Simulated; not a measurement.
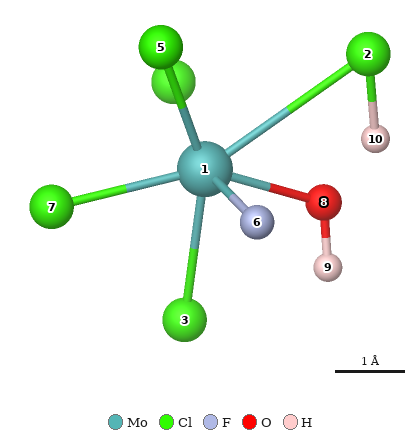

Figure 1. The input geometry (ball-and-stick view, seen at a tilt; atoms are numbered from 1 in the order of the input). Sticks mark near contacts. Bond lengths as drawn: Cl–H 1.46 Å, Cl–Mo 2.29 to 2.93 Å, F–Mo 1.86 Å, H–O 0.99 Å and Mo–O 2.02 Å.

Run report: MoH2Cl5OF, molecular dynamics (part 1 of 5)

MoH2Cl5OF, computed with RKS PBE/def2-SVP.

It belongs to a series of runs on one base structure; here: dynamics from the highest image of the converged band. Figures and captions count atoms from 1; the log counts them from 0 in places.

### The input
```yaml
crystal:
  periodic: [false, false, false]
  atoms:
    - { symbol: Mo, position_ang: [0.190162, 0.277433, -0.083959] }
    - { symbol: Cl, position_ang: [-0.655132, 0.679571, 2.687948] }
    - { symbol: Cl, position_ang: [2.393448, 0.174012, -1.096983] }
    - { symbol: Cl, position_ang: [-0.201608, 2.511877, -0.383989] }
    - { symbol: Cl, position_ang: [-2.109736, -0.123308, -0.035132] }
    - { symbol: F, position_ang: [0.40355, -1.437055, 0.602283] }
    - { symbol: Cl, position_ang: [-0.211779, -0.302331, -2.309139] }
    - { symbol: O, position_ang: [1.536823, 0.850754, 1.312269] }
    - { symbol: H, position_ang: [2.474078, 0.66031, 1.074983] }
    - { symbol: H, position_ang: [0.757896, 0.803436, 2.350518] }
basis:
  gaussian: { orbitals: def2-SVP }
hamiltonian:
  xc: pbe
md:
  timestep: 0.5
  n_steps: 130
  ensemble: nve
  temperature: 100.0
  initial_velocities: maxwell_boltzmann
  seed: 6432
```

Hardware: 4 threads of Arm Neoverse V2, 24 GiB of memory available, shared host.

Run as:
```bash
dft run input.yaml --threads 4 --pin off --max-ram 5120MiB --backend cpu --events-out ev --progress --plain --runs-dir out
```

### Output
```
Engine: dft, aarch64-unknown-linux-gnu
Functional definition: PBE
  parameter kappa = 0.804
  parameter beta = 0.06672455060314922
  exchange = pbe_x(kappa = kappa, mu = beta*pi^2/3)
  correlation = pbe_c(beta = beta)
1685 factors; their error is unknown
mean field evaluation 1: about -69208.3949 eV, gradient 7.1e1 eV
mean field evaluation 2: about -68876.0563 eV, gradient 3.4e2 eV
mean field evaluation 4: about -69205.5527 eV, gradient 7.0e1 eV
mean field evaluation 8: about -69218.2387 eV, gradient 6.8e-2 eV
mean field evaluation 16: about -69204.8053 eV, gradient 5.6e1 eV
mean field -69218.15377495 eV, -2543.7202334797 hartree, gradient 1.3e-5 eV, S^2 0.000000; 3 other end points of the search recorded, 0 dependent functions left out
the calculation of the forces begins
reference -69218.15385085 eV, -2543.7202362688 hartree; 59, 59 occupied and 100, 100 virtual orbitals, 1685 factors
md step     0: t =     0.00 fs  T =   100.0 K  F+E_penalty+E_count = -69218.15377495 eV  E_kin = 0.103408 eV  conserved = -69218.05036695 eV  (103 SCF iters)
these checks for a lower state are left out or cut short: starts, cluster_reference, orbital_swaps, neighbouring_geometries, increment
1685 factors; their error is unknown
mean field evaluation 32: about -69218.1536 eV, gradient 2.4e-5 eV
mean field -69218.15358686 eV, -2543.7202265676 hartree, gradient 2.4e-5 eV, S^2 0.000000; 0 other end points of the search recorded, 0 dependent functions left out
the calculation of the forces begins
reference -69218.15366277 eV, -2543.7202293570 hartree; 59, 59 occupied and 100, 100 virtual orbitals, 1685 factors
md step     1: t =     0.50 fs  T =    99.8 K  F+E_penalty+E_count = -69218.15358686 eV  E_kin = 0.103221 eV  conserved = -69218.05036586 eV  (39 SCF iters)
[... from here on the SCF iterations and repeated set-up lines of each step are left out, up to the last step ...]
md step     2: t =     1.00 fs  T =    99.3 K  F+E_penalty+E_count = -69218.15305790 eV  E_kin = 0.102696 eV  conserved = -69218.05036195 eV  (39 SCF iters)
md step     3: t =     1.50 fs  T =    98.5 K  F+E_penalty+E_count = -69218.15225064 eV  E_kin = 0.101894 eV  conserved = -69218.05035704 eV  (39 SCF iters)
md step     4: t =     2.00 fs  T =    97.6 K  F+E_penalty+E_count = -69218.15124064 eV  E_kin = 0.100888 eV  conserved = -69218.05035287 eV  (31 SCF iters)
md step     5: t =     2.50 fs  T =    96.5 K  F+E_penalty+E_count = -69218.15008980 eV  E_kin = 0.099739 eV  conserved = -69218.05035109 eV  (31 SCF iters)
md step     6: t =     3.00 fs  T =    95.2 K  F+E_penalty+E_count = -69218.14882532 eV  E_kin = 0.098473 eV  conserved = -69218.05035184 eV  (31 SCF iters)
md step     7: t =     3.50 fs  T =    93.9 K  F+E_penalty+E_count = -69218.14743541 eV  E_kin = 0.097081 eV  conserved = -69218.05035428 eV  (31 SCF iters)
md step     8: t =     4.00 fs  T =    92.4 K  F+E_penalty+E_count = -69218.14588117 eV  E_kin = 0.095524 eV  conserved = -69218.05035699 eV  (30 SCF iters)
md step     9: t =     4.50 fs  T =    90.7 K  F+E_penalty+E_count = -69218.14412047 eV  E_kin = 0.093762 eV  conserved = -69218.05035817 eV  (30 SCF iters)
md step    10: t =     5.00 fs  T =    88.8 K  F+E_penalty+E_count = -69218.14213519 eV  E_kin = 0.091779 eV  conserved = -69218.05035668 eV  (30 SCF iters)
md step    11: t =     5.50 fs  T =    86.6 K  F+E_penalty+E_count = -69218.13994920 eV  E_kin = 0.089597 eV  conserved = -69218.05035245 eV  (31 SCF iters)
md step    12: t =     6.00 fs  T =    84.4 K  F+E_penalty+E_count = -69218.13762884 eV  E_kin = 0.087282 eV  conserved = -69218.05034652 eV  (29 SCF iters)
md step    13: t =     6.50 fs  T =    82.1 K  F+E_penalty+E_count = -69218.13526509 eV  E_kin = 0.084924 eV  conserved = -69218.05034136 eV  (31 SCF iters)
md step    14: t =     7.00 fs  T =    79.9 K  F+E_penalty+E_count = -69218.13294130 eV  E_kin = 0.082603 eV  conserved = -69218.05033825 eV  (31 SCF iters)
md step    15: t =     7.50 fs  T =    77.7 K  F+E_penalty+E_count = -69218.13070648 eV  E_kin = 0.080368 eV  conserved = -69218.05033825 eV  (30 SCF iters)
md step    16: t =     8.00 fs  T =    75.6 K  F+E_penalty+E_count = -69218.12856130 eV  E_kin = 0.078221 eV  conserved = -69218.05034074 eV  (31 SCF iters)
md step    17: t =     8.50 fs  T =    73.6 K  F+E_penalty+E_count = -69218.12646725 eV  E_kin = 0.076123 eV  conserved = -69218.05034403 eV  (30 SCF iters)
md step    18: t =     9.00 fs  T =    71.6 K  F+E_penalty+E_count = -69218.12437323 eV  E_kin = 0.074027 eV  conserved = -69218.05034616 eV  (31 SCF iters)
md step    19: t =     9.50 fs  T =    69.5 K  F+E_penalty+E_count = -69218.12224642 eV  E_kin = 0.071901 eV  conserved = -69218.05034574 eV  (31 SCF iters)
md step    20: t =    10.00 fs  T =    67.5 K  F+E_penalty+E_count = -69218.12009388 eV  E_kin = 0.069751 eV  conserved = -69218.05034258 eV  (31 SCF iters)
md step    21: t =    10.50 fs  T =    65.4 K  F+E_penalty+E_count = -69218.11796530 eV  E_kin = 0.067628 eV  conserved = -69218.05033773 eV  (30 SCF iters)
md step    22: t =    11.00 fs  T =    63.4 K  F+E_penalty+E_count = -69218.11593694 eV  E_kin = 0.065604 eV  conserved = -69218.05033289 eV  (31 SCF iters)
md step    23: t =    11.50 fs  T =    61.7 K  F+E_penalty+E_count = -69218.11408489 eV  E_kin = 0.063755 eV  conserved = -69218.05032979 eV  (30 SCF iters)
md step    24: t =    12.00 fs  T =    60.1 K  F+E_penalty+E_count = -69218.11245855 eV  E_kin = 0.062129 eV  conserved = -69218.05032933 eV  (31 SCF iters)
md step    25: t =    12.50 fs  T =    58.7 K  F+E_penalty+E_count = -69218.11106576 eV  E_kin = 0.060734 eV  conserved = -69218.05033143 eV  (31 SCF iters)
md step    26: t =    13.00 fs  T =    57.6 K  F+E_penalty+E_count = -69218.10987440 eV  E_kin = 0.059539 eV  conserved = -69218.05033494 eV  (30 SCF iters)
md step    27: t =    13.50 fs  T =    56.6 K  F+E_penalty+E_count = -69218.10883020 eV  E_kin = 0.058492 eV  conserved = -69218.05033814 eV  (31 SCF iters)
md step    28: t =    14.00 fs  T =    55.6 K  F+E_penalty+E_count = -69218.10788353 eV  E_kin = 0.057544 eV  conserved = -69218.05033933 eV  (31 SCF iters)
md step    29: t =    14.50 fs  T =    54.8 K  F+E_penalty+E_count = -69218.10701471 eV  E_kin = 0.056677 eV  conserved = -69218.05033791 eV  (32 SCF iters)
md step    30: t =    15.00 fs  T =    54.1 K  F+E_penalty+E_count = -69218.10624571 eV  E_kin = 0.055911 eV  conserved = -69218.05033425 eV  (32 SCF iters)
md step    31: t =    15.50 fs  T =    53.5 K  F+E_penalty+E_count = -69218.10563372 eV  E_kin = 0.055304 eV  conserved = -69218.05032979 eV  (32 SCF iters)
md step    32: t =    16.00 fs  T =    53.1 K  F+E_penalty+E_count = -69218.10524777 eV  E_kin = 0.054921 eV  conserved = -69218.05032650 eV  (31 SCF iters)
md step    33: t =    16.50 fs  T =    53.0 K  F+E_penalty+E_count = -69218.10513850 eV  E_kin = 0.054813 eV  conserved = -69218.05032591 eV  (31 SCF iters)
md step    34: t =    17.00 fs  T =    53.2 K  F+E_penalty+E_count = -69218.10531540 eV  E_kin = 0.054987 eV  conserved = -69218.05032826 eV  (31 SCF iters)
md step    35: t =    17.50 fs  T =    53.6 K  F+E_penalty+E_count = -69218.10574250 eV  E_kin = 0.055410 eV  conserved = -69218.05033244 eV  (31 SCF iters)
md step    36: t =    18.00 fs  T =    54.2 K  F+E_penalty+E_count = -69218.10635477 eV  E_kin = 0.056018 eV  conserved = -69218.05033673 eV  (39 SCF iters)
md step    37: t =    18.50 fs  T =    54.9 K  F+E_penalty+E_count = -69218.10708639 eV  E_kin = 0.056747 eV  conserved = -69218.05033928 eV  (39 SCF iters)
md step    38: t =    19.00 fs  T =    55.7 K  F+E_penalty+E_count = -69218.10789889 eV  E_kin = 0.057560 eV  conserved = -69218.05033932 eV  (38 SCF iters)
md step    39: t =    19.50 fs  T =    56.5 K  F+E_penalty+E_count = -69218.10879483 eV  E_kin = 0.058458 eV  conserved = -69218.05033677 eV  (39 SCF iters)
md step    40: t =    20.00 fs  T =    57.5 K  F+E_penalty+E_count = -69218.10981507 eV  E_kin = 0.059482 eV  conserved = -69218.05033302 eV  (38 SCF iters)
md step    41: t =    20.50 fs  T =    58.7 K  F+E_penalty+E_count = -69218.11101870 eV  E_kin = 0.060689 eV  conserved = -69218.05032977 eV  (39 SCF iters)
md step    42: t =    21.00 fs  T =    60.1 K  F+E_penalty+E_count = -69218.11245724 eV  E_kin = 0.062129 eV  conserved = -69218.05032840 eV  (38 SCF iters)
md step    43: t =    21.50 fs  T =    61.7 K  F+E_penalty+E_count = -69218.11415283 eV  E_kin = 0.063823 eV  conserved = -69218.05032950 eV  (39 SCF iters)
md step    44: t =    22.00 fs  T =    63.6 K  F+E_penalty+E_count = -69218.11608859 eV  E_kin = 0.065756 eV  conserved = -69218.05033271 eV  (39 SCF iters)
md step    45: t =    22.50 fs  T =    65.6 K  F+E_penalty+E_count = -69218.11821449 eV  E_kin = 0.067878 eV  conserved = -69218.05033685 eV  (38 SCF iters)
md step    46: t =    23.00 fs  T =    67.8 K  F+E_penalty+E_count = -69218.12046606 eV  E_kin = 0.070126 eV  conserved = -69218.05034022 eV  (39 SCF iters)
md step    47: t =    23.50 fs  T =    70.1 K  F+E_penalty+E_count = -69218.12278946 eV  E_kin = 0.072448 eV  conserved = -69218.05034170 eV  (39 SCF iters)
md step    48: t =    24.00 fs  T =    72.4 K  F+E_penalty+E_count = -69218.12516130 eV  E_kin = 0.074821 eV  conserved = -69218.05034072 eV  (39 SCF iters)
md step    49: t =    24.50 fs  T =    74.7 K  F+E_penalty+E_count = -69218.12759667 eV  E_kin = 0.077259 eV  conserved = -69218.05033782 eV  (39 SCF iters)
md step    50: t =    25.00 fs  T =    77.2 K  F+E_penalty+E_count = -69218.13014009 eV  E_kin = 0.079806 eV  conserved = -69218.05033456 eV  (39 SCF iters)
md step    51: t =    25.50 fs  T =    79.8 K  F+E_penalty+E_count = -69218.13284251 eV  E_kin = 0.082510 eV  conserved = -69218.05033261 eV  (39 SCF iters)
md step    52: t =    26.00 fs  T =    82.6 K  F+E_penalty+E_count = -69218.13573491 eV  E_kin = 0.085402 eV  conserved = -69218.05033323 eV  (39 SCF iters)
md step    53: t =    26.50 fs  T =    85.6 K  F+E_penalty+E_count = -69218.13880934 eV  E_kin = 0.088473 eV  conserved = -69218.05033650 eV  (39 SCF iters)
md step    54: t =    27.00 fs  T =    88.7 K  F+E_penalty+E_count = -69218.14201718 eV  E_kin = 0.091676 eV  conserved = -69218.05034157 eV  (39 SCF iters)
md step    55: t =    27.50 fs  T =    91.8 K  F+E_penalty+E_count = -69218.14528355 eV  E_kin = 0.094938 eV  conserved = -69218.05034596 eV  (39 SCF iters)
md step    56: t =    28.00 fs  T =    95.0 K  F+E_penalty+E_count = -69218.14853625 eV  E_kin = 0.098187 eV  conserved = -69218.05034926 eV  (39 SCF iters)
md step    57: t =    28.50 fs  T =    98.0 K  F+E_penalty+E_count = -69218.15172696 eV  E_kin = 0.101377 eV  conserved = -69218.05035006 eV  (39 SCF iters)
md step    58: t =    29.00 fs  T =   101.1 K  F+E_penalty+E_count = -69218.15484699 eV  E_kin = 0.104498 eV  conserved = -69218.05034852 eV  (79 SCF iters)
md step    59: t =    29.50 fs  T =   104.0 K  F+E_penalty+E_count = -69218.15792401 eV  E_kin = 0.107578 eV  conserved = -69218.05034568 eV  (39 SCF iters)
md step    60: t =    30.00 fs  T =   107.0 K  F+E_penalty+E_count = -69218.16100579 eV  E_kin = 0.110662 eV  conserved = -69218.05034332 eV  (39 SCF iters)
md step    61: t =    30.50 fs  T =   110.0 K  F+E_penalty+E_count = -69218.16413560 eV  E_kin = 0.113793 eV  conserved = -69218.05034241 eV  (38 SCF iters)
md step    62: t =    31.00 fs  T =   113.1 K  F+E_penalty+E_count = -69218.16733196 eV  E_kin = 0.116988 eV  conserved = -69218.05034376 eV  (38 SCF iters)
md step    63: t =    31.50 fs  T =   116.3 K  F+E_penalty+E_count = -69218.17057617 eV  E_kin = 0.120229 eV  conserved = -69218.05034735 eV  (38 SCF iters)
md step    64: t =    32.00 fs  T =   119.4 K  F+E_penalty+E_count = -69218.17381371 eV  E_kin = 0.123461 eV  conserved = -69218.05035245 eV  (38 SCF iters)
md step    65: t =    32.50 fs  T =   122.4 K  F+E_penalty+E_count = -69218.17696775 eV  E_kin = 0.126610 eV  conserved = -69218.05035750 eV  (39 SCF iters)
md step    66: t =    33.00 fs  T =   125.3 K  F+E_penalty+E_count = -69218.17996128 eV  E_kin = 0.129600 eV  conserved = -69218.05036131 eV  (38 SCF iters)
md step    67: t =    33.50 fs  T =   128.0 K  F+E_penalty+E_count = -69218.18273785 eV  E_kin = 0.132375 eV  conserved = -69218.05036272 eV  (39 SCF iters)
md step    68: t =    34.00 fs  T =   130.5 K  F+E_penalty+E_count = -69218.18527583 eV  E_kin = 0.134914 eV  conserved = -69218.05036188 eV  (39 SCF iters)
md step    69: t =    34.50 fs  T =   132.7 K  F+E_penalty+E_count = -69218.18758832 eV  E_kin = 0.137229 eV  conserved = -69218.05035972 eV  (38 SCF iters)
md step    70: t =    35.00 fs  T =   134.8 K  F+E_penalty+E_count = -69218.18971010 eV  E_kin = 0.139353 eV  conserved = -69218.05035753 eV  (38 SCF iters)
md step    71: t =    35.50 fs  T =   136.7 K  F+E_penalty+E_count = -69218.19167721 eV  E_kin = 0.141321 eV  conserved = -69218.05035654 eV  (39 SCF iters)
md step    72: t =    36.00 fs  T =   138.4 K  F+E_penalty+E_count = -69218.19350779 eV  E_kin = 0.143150 eV  conserved = -69218.05035741 eV  (39 SCF iters)
md step    73: t =    36.50 fs  T =   140.1 K  F+E_penalty+E_count = -69218.19519254 eV  E_kin = 0.144833 eV  conserved = -69218.05035981 eV  (38 SCF iters)
md step    74: t =    37.00 fs  T =   141.5 K  F+E_penalty+E_count = -69218.19669925 eV  E_kin = 0.146337 eV  conserved = -69218.05036270 eV  (38 SCF iters)
md step    75: t =    37.50 fs  T =   142.8 K  F+E_penalty+E_count = -69218.19798784 eV  E_kin = 0.147623 eV  conserved = -69218.05036442 eV  (39 SCF iters)
md step    76: t =    38.00 fs  T =   143.8 K  F+E_penalty+E_count = -69218.19903118 eV  E_kin = 0.148666 eV  conserved = -69218.05036481 eV  (39 SCF iters)
md step    77: t =    38.50 fs  T =   144.5 K  F+E_penalty+E_count = -69218.19982740 eV  E_kin = 0.149464 eV  conserved = -69218.05036375 eV  (38 SCF iters)
md step    78: t =    39.00 fs  T =   145.1 K  F+E_penalty+E_count = -69218.20040317 eV  E_kin = 0.150042 eV  conserved = -69218.05036090 eV  (38 SCF iters)
md step    79: t =    39.50 fs  T =   145.5 K  F+E_penalty+E_count = -69218.20080799 eV  E_kin = 0.150451 eV  conserved = -69218.05035744 eV  (38 SCF iters)
md step    80: t =    40.00 fs  T =   145.8 K  F+E_penalty+E_count = -69218.20109717 eV  E_kin = 0.150743 eV  conserved = -69218.05035393 eV  (37 SCF iters)
md step    81: t =    40.50 fs  T =   146.0 K  F+E_penalty+E_count = -69218.20131825 eV  E_kin = 0.150966 eV  conserved = -69218.05035244 eV  (37 SCF iters)
md step    82: t =    41.00 fs  T =   146.2 K  F+E_penalty+E_count = -69218.20149560 eV  E_kin = 0.151143 eV  conserved = -69218.05035239 eV  (37 SCF iters)
md step    83: t =    41.50 fs  T =   146.3 K  F+E_penalty+E_count = -69218.20163079 eV  E_kin = 0.151277 eV  conserved = -69218.05035334 eV  (37 SCF iters)
md step    84: t =    42.00 fs  T =   146.4 K  F+E_penalty+E_count = -69218.20170921 eV  E_kin = 0.151355 eV  conserved = -69218.05035459 eV  (37 SCF iters)
md step    85: t =    42.50 fs  T =   146.4 K  F+E_penalty+E_count = -69218.20171337 eV  E_kin = 0.151359 eV  conserved = -69218.05035474 eV  (37 SCF iters)
md step    86: t =    43.00 fs  T =   146.3 K  F+E_penalty+E_count = -69218.20164015 eV  E_kin = 0.151287 eV  conserved = -69218.05035329 eV  (37 SCF iters)
md step    87: t =    43.50 fs  T =   146.2 K  F+E_penalty+E_count = -69218.20151179 eV  E_kin = 0.151162 eV  conserved = -69218.05035007 eV  (37 SCF iters)
md step    88: t =    44.00 fs  T =   146.1 K  F+E_penalty+E_count = -69218.20137862 eV  E_kin = 0.151033 eV  conserved = -69218.05034566 eV  (38 SCF iters)
md step    89: t =    44.50 fs  T =   146.0 K  F+E_penalty+E_count = -69218.20131035 eV  E_kin = 0.150969 eV  conserved = -69218.05034121 eV  (38 SCF iters)
md step    90: t =    45.00 fs  T =   146.1 K  F+E_penalty+E_count = -69218.20137857 eV  E_kin = 0.151041 eV  conserved = -69218.05033797 eV  (38 SCF iters)
md step    91: t =    45.50 fs  T =   146.3 K  F+E_penalty+E_count = -69218.20163722 eV  E_kin = 0.151300 eV  conserved = -69218.05033692 eV  (38 SCF iters)
md step    92: t =    46.00 fs  T =   146.8 K  F+E_penalty+E_count = -69218.20210865 eV  E_kin = 0.151771 eV  conserved = -69218.05033783 eV  (38 SCF iters)
md step    93: t =    46.50 fs  T =   147.4 K  F+E_penalty+E_count = -69218.20278317 eV  E_kin = 0.152443 eV  conserved = -69218.05034014 eV  (38 SCF iters)
md step    94: t =    47.00 fs  T =   148.2 K  F+E_penalty+E_count = -69218.20363016 eV  E_kin = 0.153288 eV  conserved = -69218.05034257 eV  (38 SCF iters)
md step    95: t =    47.50 fs  T =   149.2 K  F+E_penalty+E_count = -69218.20461811 eV  E_kin = 0.154274 eV  conserved = -69218.05034369 eV  (38 SCF iters)
md step    96: t =    48.00 fs  T =   150.3 K  F+E_penalty+E_count = -69218.20573504 eV  E_kin = 0.155392 eV  conserved = -69218.05034343 eV  (38 SCF iters)
md step    97: t =    48.50 fs  T =   151.5 K  F+E_penalty+E_count = -69218.20699687 eV  E_kin = 0.156656 eV  conserved = -69218.05034080 eV  (38 SCF iters)
md step    98: t =    49.00 fs  T =   152.9 K  F+E_penalty+E_count = -69218.20844834 eV  E_kin = 0.158111 eV  conserved = -69218.05033695 eV  (38 SCF iters)
md step    99: t =    49.50 fs  T =   154.5 K  F+E_penalty+E_count = -69218.21014776 eV  E_kin = 0.159814 eV  conserved = -69218.05033378 eV  (39 SCF iters)
```

The PBE/def2-SVP dynamics run behind this (10 atoms in its input) took 6.3 min of wall time on 4 threads of Arm Neoverse V2. The machine was shared, so the time is rough. The program was a development build.
